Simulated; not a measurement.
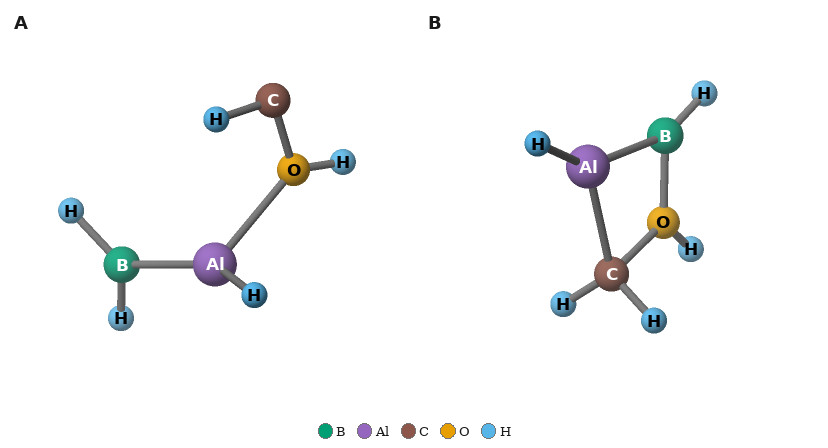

2 stationary structures of one formula. The species has charge +1 and is a spin singlet. Geometries: PBE0-D4/def2-TZVP. Electronic energies: PBE0-D4/def2-TZVPP, without zero-point energy. No frequency run is at hand to confirm each as a minimum. Each is one conformer, not always the lowest.

Question: Rank them by energy, lowest first.

Answer: B is lowest; A lies 3.310 eV above it.

Give E(B) − E(A) in eV at these levels too: PBE0-D4/def2-TZVPP; RHF-CCSD(T) (frozen core)/def2-TZVPP; B3LYP-D4/def2-TZVPP; PBE0-D4/def2-TZVP; PBE-D4/def2-TZVPP; r2SCAN-D4/def2-TZVPP; ωB97M-V/def2-TZVPP.

```tsv
level	E(B) − E(A) (eV)
PBE0-D4/def2-TZVPP	−3.310
RHF-CCSD(T) (frozen core)/def2-TZVPP	−3.105
B3LYP-D4/def2-TZVPP	−3.086
PBE0-D4/def2-TZVP	−3.309
PBE-D4/def2-TZVPP	−3.221
r2SCAN-D4/def2-TZVPP	−3.268
ωB97M-V/def2-TZVPP	−3.142
```

Timing: 14 timed runs behind this (inputs of 9 atoms) took 1.8 s to 1.9 min of wall time each (median 3.9 s), on 2 threads of Arm Neoverse V2. The hosts were shared, so the times are rough. The program was a development build.
